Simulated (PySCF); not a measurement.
```yaml
atoms:
  - { symbol: Sn, position_ang: [0.0755, 0.5659, 0.4717] }
  - { symbol: H, position_ang: [0.1659, 0.5760, 2.1910] }
  - { symbol: C, position_ang: [2.0572, 0.3698, -0.3649] }
  - { symbol: H, position_ang: [2.6800, 1.2277, -0.0720] }
  - { symbol: H, position_ang: [2.0005, 0.3318, -1.4623] }
  - { symbol: H, position_ang: [2.5348, -0.5514, -0.0015] }
  - { symbol: C, position_ang: [-0.9259, 2.2962, -0.3107] }
  - { symbol: H, position_ang: [-0.4333, 3.2149, 0.0383] }
  - { symbol: H, position_ang: [-1.9721, 2.3039, 0.0254] }
  - { symbol: H, position_ang: [-0.9040, 2.2821, -1.4099] }
  - { symbol: N, position_ang: [-1.1293, -1.0266, 0.0094] }
  - { symbol: C, position_ang: [-0.7442, -2.3684, 0.3760] }
  - { symbol: H, position_ang: [-1.4959, -0.9849, -0.9378] }
  - { symbol: H, position_ang: [0.0985, -2.8051, -0.2018] }
  - { symbol: H, position_ang: [-0.4472, -2.3985, 1.4381] }
  - { symbol: H, position_ang: [-1.5948, -3.0673, 0.2774] }
```

Geometry: PBE0-D3(BJ)/def2-SVP; core potentials replace the inner electrons of Sn.

Theory: PySCF 2.14.0, CAM-B3LYP/def2-SVPD, SCF density, gas phase, scalar-relativistic core potentials on the heavy atoms.

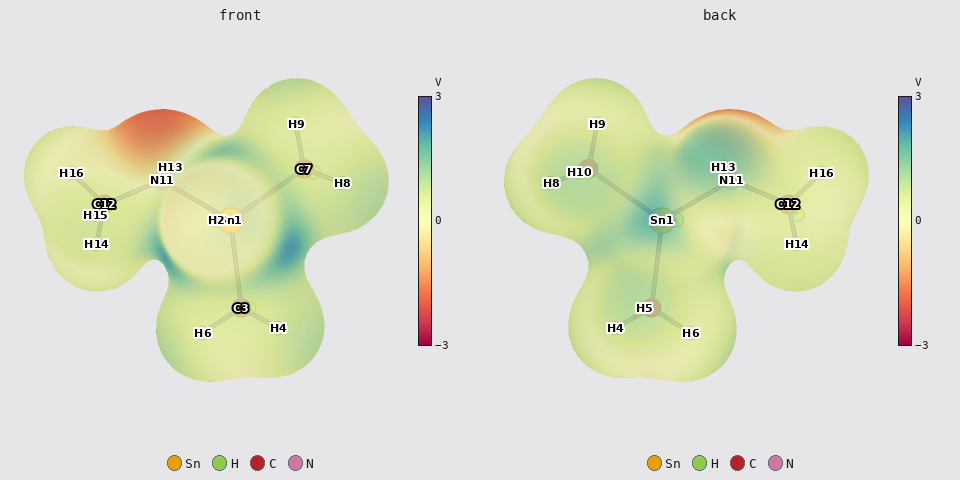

C3H11NSn (SnHMe2(NHMe)). The electrostatic potential painted on the density surface at 0.004 e/bohr³, seen from the front and from behind; red is negative and blue positive.

### Where is the surface potential most negative and most positive?

The most negative region (about −1.9 V, or −44 kcal/mol for a unit charge) lies over N11, the most positive (about +2.1 V, or +48 kcal/mol for a unit charge) over Sn1. N11 is a likely acceptor of a hydrogen bond.

### How polar is the molecule by this calculation?

Its dipole moment is 1.29 D.

Cost: the TDDFT CAM-B3LYP/def2-SVPD run behind this (16 atoms in its input) took 77 s of wall time on one thread of Arm Neoverse V1, with a peak memory of 1.1 GiB. The host was shared with other jobs, which can slow a run.
